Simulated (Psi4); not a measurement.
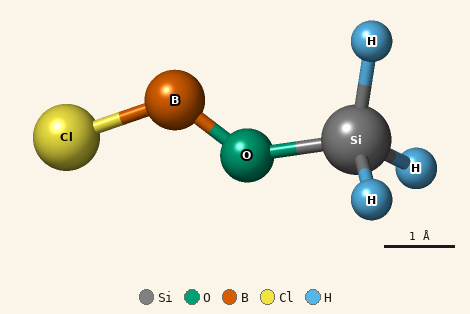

**Figure 1.** The structure (ball-and-stick view, seen at an oblique angle).

# Single-point calculation of BSiH₃ClO

The run: single-point calculation of BSiH₃ClO, multiplicity 2. Method and program: MN15/aug-cc-pVDZ, UKS (Psi4 1.11).

The geometry comes from this level: PBE0-D4/def2-TZVP.

Input file (calc.py):
```python
import psi4

psi4.set_memory(1600000000)
psi4.set_num_threads(1)
psi4.set_output_file('run.log', False)

m = psi4.geometry("""
0 2
Si    -1.08281307     1.46529364     0.70826935
O      0.08484870    -1.22529842    -0.44144002
B      2.37387396    -1.96928359    -1.12741061
Cl     3.03301043    -4.98282985    -2.30376512
H     -2.27012799     0.86322689     3.16736996
H      0.97434279     3.33839017     1.02271978
H     -2.99767255     2.38181081    -1.11191485
units bohr
symmetry c1
""")

options = {'reference': 'uks', 'puream': True, 'scf_type': 'pk', 'dft_radial_points': 99, 'dft_spherical_points': 590, 'maxiter': 100}
psi4.set_options(options)

energy_value = psi4.energy('mn15/aug-cc-pVDZ', molecule=m)
print('E =', round(energy_value, 9))
```

Machine: 1 thread of Intel Xeon @ 2.50GHz (Skylake/Cascade Lake), 96 GiB of memory available, shared host.

Run as:
```bash
python calc.py
```

Log:
```
:03:06:25,41 INFO     [psi4.driver.driver:534] Return energy(): -851.282698319501

    h
    h
    h

    -----------------------------------------------------------------------

    Memory:     1.5 GiB
    Threads:    1
                ecpint, einsums, f̶o̶r̶t̶e̶, gauxc, gcp, g̶d̶m̶a̶, geometric, g̶p̶u̶_̶d̶f̶c̶c̶,
                i̶n̶t̶e̶g̶r̶a̶t̶o̶r̶x̶x̶, i̶p̶i̶, libefp, m̶d̶i̶, m̶p̶2̶d̶, m̶r̶c̶c̶, ooo,
                o̶p̶e̶n̶f̶e̶r̶m̶i̶o̶n̶p̶s̶i̶4̶, pcmsolver, p̶s̶i̶4̶f̶o̶c̶k̶c̶i̶, p̶s̶i̶x̶a̶s̶,
                p̶y̶e̶i̶n̶s̶u̶m̶s̶, r̶e̶s̶p̶, s̶i̶m̶i̶n̶t̶, s̶n̶s̶m̶p̶2̶,
                v̶2̶r̶d̶m̶_̶c̶a̶s̶s̶c̶f̶

   => Loading Basis Set <=

    Name: AUG-CC-PVDZ
    Role: ORBITAL
    Keyword: BASIS

         ---------------------------------------------------------
                                   SCF
                              UKS Reference
                        1 Threads,   1525 MiB Core
         ---------------------------------------------------------

  ==> Geometry <==

    Molecular point group: c1
    Full point group: C1

    Geometry (in Bohr), charge = 0, multiplicity = 2:

       Center              X                  Y                   Z               Mass
    ------------   -----------------  -----------------  -----------------  -----------------
         SI          -2.146900550655     3.271114884305     1.537703395607    27.976926534650
         O           -0.979238780655     0.580522824305     0.387994025607    15.994914619570
         B            1.309786479345    -0.163462345695    -0.297976564393    11.009305360000
         CL           1.968922949345    -3.177008605695    -1.474331074393    34.968852682000
         H           -3.334215470655     2.669048134305     3.996804005607     1.007825032230
         H           -0.089744690655     5.144211414305     1.852153825607     1.007825032230
         H           -4.061760030655     4.187632054305    -0.282480804393     1.007825032230

  Running in c1 symmetry.

  Rotational constants: A =      1.64038  B =      0.05122  C =      0.05056 [cm^-1]
  Rotational constants: A =  49177.24658  B =   1535.63626  C =   1515.79323 [MHz]
  Nuclear repulsion =  174.532066936539962

  Charge       = 0
  Multiplicity = 2
  Electrons    = 47
  Nalpha       = 24
  Nbeta        = 23

  ==> Algorithm <==

  SCF Algorithm Type is PK.
  DIIS enabled.
  MOM disabled.
  Fractional occupation disabled.
  Guess Type is SAD.
  Energy threshold   = 1.00e-06
  Density threshold  = 1.00e-06
  Integral threshold = 1.00e-12

  ==> Primary Basis <==

  Basis Set: AUG-CC-PVDZ
    Blend: AUG-CC-PVDZ
    Number of shells: 55
    Number of basis functions: 127
    Number of Cartesian functions: 135
    Spherical Harmonics?: true
    Max angular momentum: 2

  ==> DFT Potential <==

   => LibXC <=

    Version 7.1.2

   => Composite Functional: MN15 <=

   MN15 Hybrid Meta-GGA Exchange-Correlation Functional

    Deriv               =              1
    GGA                 =           TRUE
    Meta                =           TRUE

    Exchange Hybrid     =           TRUE
    MP2 Hybrid          =          FALSE

   => Exchange Functionals <=

    1.0000   XC_HYB_MGGA_X_MN15

   => Exact (HF) Exchange <=

    0.4400               HF

   => Correlation Functionals <=

    1.0000   XC_MGGA_C_MN15

   => LibXC Density Thresholds  <==

    XC_MGGA_C_MN15:  1.00E-15
    XC_HYB_MGGA_X_MN15:  1.00E-15

   => Molecular Quadrature <=

    Radial Scheme          =       TREUTLER
    Pruning Scheme         =           NONE
    Nuclear Scheme         =       TREUTLER

    Blocking Scheme        =         OCTREE
    BS radius alpha        =              1
    Pruning alpha          =              1
    Radial Points          =             99
    Spherical Points       =            590
    Total Points           =         393626
    Total Blocks           =           2892
    Max Points             =            256
    Max Functions          =            127
    Weights Tolerance      =       1.00E-15

  ==> Integral Setup <==

  Using in-core PK algorithm.
   Calculation information:
      Number of atoms:                   7
      Number of AO shells:              55
      Number of primitives:            177
      Number of atomic orbitals:       135
      Number of basis functions:       127

      Integral cutoff                 1.00e-12
      Number of threads:                 1

  Performing in-core PK
  Using 66072512 doubles for integral storage.
  We computed 1142041 shell quartets total.
  Whereas there are 1186570 unique shell quartets.

  ==> DiskJK: Disk-Based J/K Matrices <==

    J tasked:                  Yes
    K tasked:                  Yes
    wK tasked:                  No
    Memory [MiB]:             1029
    Schwarz Cutoff:          1E-12

  Cached 3.5% of DFT collocation blocks in 0.102 [GiB].

  Minimum eigenvalue in the overlap matrix is 2.6457801419E-04.
  Reciprocal condition number of the overlap matrix is 2.9739577466E-05.
    Using symmetric orthogonalization.

  ==> Pre-Iterations <==

  SCF Guess: Superposition of Atomic Densities via on-the-fly atomic UHF (no occupation information).

   -------------------------
    Irrep   Nso     Nmo
   -------------------------
     A        127     127
   -------------------------
    Total     127     127
   -------------------------

  ==> Iterations <==

                        Total Energy        Delta E     RMS |[F,P]|

   @UKS iter SAD:  -850.76310169196063   -8.50763e+02   0.00000e+00
   @UKS iter   1:  -851.08743984781199   -3.24338e-01   5.50201e-03 ADIIS/DIIS
   @UKS iter   2:  -850.76913880375344    3.18301e-01   9.00189e-03 ADIIS/DIIS
   @UKS iter   3:  -851.27910169385757   -5.09963e-01   6.45762e-04 ADIIS/DIIS
   @UKS iter   4:  -851.28236102832102   -3.25933e-03   1.81735e-04 ADIIS/DIIS
   @UKS iter   5:  -851.28267436795534   -3.13340e-04   3.18504e-05 DIIS
   @UKS iter   6:  -851.28269431665137   -1.99487e-05   1.06272e-05 DIIS
   @UKS iter   7:  -851.28269788002535   -3.56337e-06   3.54954e-06 DIIS
   @UKS iter   8:  -851.28269829587282   -4.15847e-07   1.06187e-06 DIIS
   @UKS iter   9:  -851.28269831950104   -2.36282e-08   3.98268e-07 DIIS
  Energy and wave function converged.

  ==> Post-Iterations <==

   Electrons on quadrature grid:
      Nalpha   =   23.9999995347 ; deviation = -4.653e-07
      Nbeta    =   22.9999996867 ; deviation = -3.133e-07
      Ntotal   =   46.9999992214 ; deviation = -7.786e-07

   @Spin Contamination Metric:   3.579439021E-03
   @S^2 Expected:                7.500000000E-01
   @S^2 Observed:                7.535794390E-01
   @S   Expected:                5.000000000E-01
   @S   Observed:                5.000000000E-01

    Orbital Energies [Eh]
    ---------------------

    Alpha Occupied:

       1A   -100.386654     2A    -65.351822     3A    -18.883891
       4A     -9.173425     5A     -7.200272     6A     -7.192956
       7A     -7.190858     8A     -6.800933     9A     -5.215850
      10A     -3.745724    11A     -3.741498    12A     -3.741413
      13A     -1.103789    14A     -0.881028    15A     -0.667606
      16A     -0.544729    17A     -0.509044    18A     -0.491919
      19A     -0.482758    20A     -0.402176    21A     -0.397274
      22A     -0.379390    23A     -0.374315    24A     -0.234956

    Alpha Virtual:

      25A     -0.013648    26A      0.007946    27A      0.028009
      28A      0.047119    29A      0.048244    30A      0.055339
      31A      0.057947    32A      0.067071    33A      0.080116
      34A      0.081067    35A      0.094165    36A      0.104060
      37A      0.118894    38A      0.119865    39A      0.128417
      40A      0.144029    41A      0.150170    42A      0.165711
      43A      0.169180    44A      0.176776    45A      0.178029
      46A      0.200638    47A      0.203441    48A      0.215750
      49A      0.228852    50A      0.248674    51A      0.249984
      52A      0.266893    53A      0.302309    54A      0.304616
      55A      0.324437    56A      0.331790    57A      0.333068
      58A      0.349339    59A      0.351964    60A      0.362221
      61A      0.390421    62A      0.402098    63A      0.423935
      64A      0.427555    65A      0.439666    66A      0.445109
      67A      0.464352    68A      0.480218    69A      0.486897
      70A      0.500863    71A      0.524685    72A      0.532071
      73A      0.551605    74A      0.570726    75A      0.587174
      76A      0.589943    77A      0.616732    78A      0.621321
      79A      0.637253    80A      0.661868    81A      0.699878
      82A      0.707981    83A      0.786522    84A      0.797753
      85A      0.829367    86A      0.857222    87A      0.860402
      88A      0.870599    89A      0.888375    90A      0.918303
      91A      0.923894    92A      0.989548    93A      1.023598
      94A      1.031546    95A      1.062495    96A      1.078656
      97A      1.095903    98A      1.097637    99A      1.150791
     100A      1.212686   101A      1.223011   102A      1.238742
     103A      1.276349   104A      1.292242   105A      1.321479
     106A      1.367798   107A      1.424675   108A      1.510361
     109A      1.526763   110A      1.542528   111A      1.630293
     112A      1.685907   113A      1.715333   114A      1.739393
     115A      1.771854   116A      1.864762   117A      1.876750
     118A      1.893705   119A      2.060939   120A      2.077821
     121A      2.332105   122A      2.799258   123A      3.218468
     124A      3.258227   125A      3.306407   126A      3.389142
     127A      3.476830

    Beta Occupied:

       1A   -100.386128     2A    -65.351785     3A    -18.882846
       4A     -9.172847     5A     -7.199642     6A     -7.192743
       7A     -7.190330     8A     -6.794072     9A     -5.215812
      10A     -3.745708    11A     -3.741449    12A     -3.741395
      13A     -1.099701    14A     -0.875430    15A     -0.664591
      16A     -0.539243    17A     -0.498568    18A     -0.489689
      19A     -0.464414    20A     -0.400463    21A     -0.393952
      22A     -0.375427    23A     -0.374843

    Beta Virtual:

      24A     -0.039248    25A      0.014998    26A      0.023059
      27A      0.030226    28A      0.048626    29A      0.048846
      30A      0.057902    31A      0.063319    32A      0.068216
      33A      0.081146    34A      0.082299    35A      0.095433
      36A      0.110989    37A      0.119067    38A      0.125008
      39A      0.126187    40A      0.151815    41A      0.153591
      42A      0.166500    43A      0.176581    44A      0.179417
      45A      0.182488    46A      0.203972    47A      0.211914
      48A      0.224954    49A      0.243784    50A      0.252443
      51A      0.262993    52A      0.271874    53A      0.303814
      54A      0.309373    55A      0.324371    56A      0.343762
      57A      0.350464    58A      0.351237    59A      0.361279
      60A      0.379092    61A      0.394198    62A      0.419253
      63A      0.430714    64A      0.432645    65A      0.448292
      66A      0.455610    67A      0.482824    68A      0.484755
      69A      0.489365    70A      0.507672    71A      0.525897
      72A      0.536544    73A      0.560187    74A      0.586750
      75A      0.590579    76A      0.598557    77A      0.616593
      78A      0.627462    79A      0.646122    80A      0.662918
      81A      0.705799    82A      0.719024    83A      0.790717
      84A      0.810327    85A      0.841658    86A      0.862571
      87A      0.877282    88A      0.878001    89A      0.897080
      90A      0.948129    91A      0.975973    92A      0.996877
      93A      1.034417    94A      1.044770    95A      1.089530
      96A      1.090554    97A      1.126121    98A      1.132061
      99A      1.157123   100A      1.215031   101A      1.229797
     102A      1.253712   103A      1.285004   104A      1.313657
     105A      1.326400   106A      1.406794   107A      1.445777
     108A      1.525744   109A      1.537179   110A      1.545635
     111A      1.646701   112A      1.715391   113A      1.718757
     114A      1.739938   115A      1.790165   116A      1.864799
     117A      1.880260   118A      1.899326   119A      2.063173
     120A      2.078292   121A      2.337224   122A      2.816461
     123A      3.216949   124A      3.257265   125A      3.303771
     126A      3.392070   127A      3.477033

    Final Occupation by Irrep:
              A
    DOCC [    23 ]
    SOCC [     1 ]
    NA   [    24 ]
    NB   [    23 ]

  @UKS Final Energy:  -851.28269831950104

   => Energetics <=

    Nuclear Repulsion Energy =            174.5320669365399624
    One-Electron Energy =               -1521.6669634889415192
    Two-Electron Energy =                 531.5915558129291867
    DFT Exchange-Correlation Energy =     -35.7393575800285888
    Empirical Dispersion Energy =           0.0000000000000000
    VV10 Nonlocal Energy =                  0.0000000000000000
    Total Energy =                       -851.2826983195010371

  UHF NO Occupations:
  HONO-2 :   22  A 1.9994636
  HONO-1 :   23  A 1.9991103
  HONO-0 :   24  A 1.0000000
  LUNO+0 :   25  A 0.0008897
  LUNO+1 :   26  A 0.0005364
  LUNO+2 :   27  A 0.0002657
  LUNO+3 :   28  A 0.0000421

Computation Completed

Properties will be evaluated at   0.000000,   0.000000,   0.000000 [a0]

Properties computed using the SCF density matrix

 Multipole Moments:

 ------------------------------------------------------------------------------------
     Multipole            Electronic (a.u.)      Nuclear  (a.u.)        Total (a.u.)
 ------------------------------------------------------------------------------------

 L = 1.  Multiply by 2.5417464519 to convert [e a0] to [Debye]
 Dipole X            :          4.9168930           -5.3556156           -0.4387226
 Dipole Y            :         -6.9933640            7.6142246            0.6208605
 Dipole Z            :         -3.3475113            3.6447657            0.2972544
 Magnitude           :                                                    0.8162754

 ------------------------------------------------------------------------------------

	total time  =        123 seconds =       2.05 minutes
```

Standard output:
```
E = -851.28269832
```

Summary:

| quantity | value |
| --- | --- |
| outcome | converged |
| total energy | −851.282698 hartree |
| basis functions | 127 |
| ⟨S²⟩ | 0.754 |
| dipole moment | 2.07 D |
| wall time | 2.1 min |
| peak memory | 0.92 GiB |
